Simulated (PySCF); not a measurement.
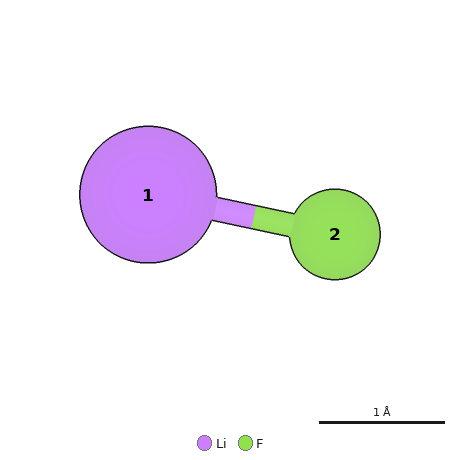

The computed structure is the end point of a PBE0-D3(BJ)/def2-SVP optimisation. No frequency run is at hand to confirm it as a minimum.

Which atoms are bonded, and how long are the bonds?

```tsv
bond	length (Å)
Li1–F2	1.533
```

Run time: the PBE0-D3(BJ)/def2-SVP geometry optimisation behind this (2 atoms in its input) took 0.71 s on one thread of Arm Neoverse V2, with a peak memory of 0.21 GiB. The host was shared with other jobs, which can slow a run.
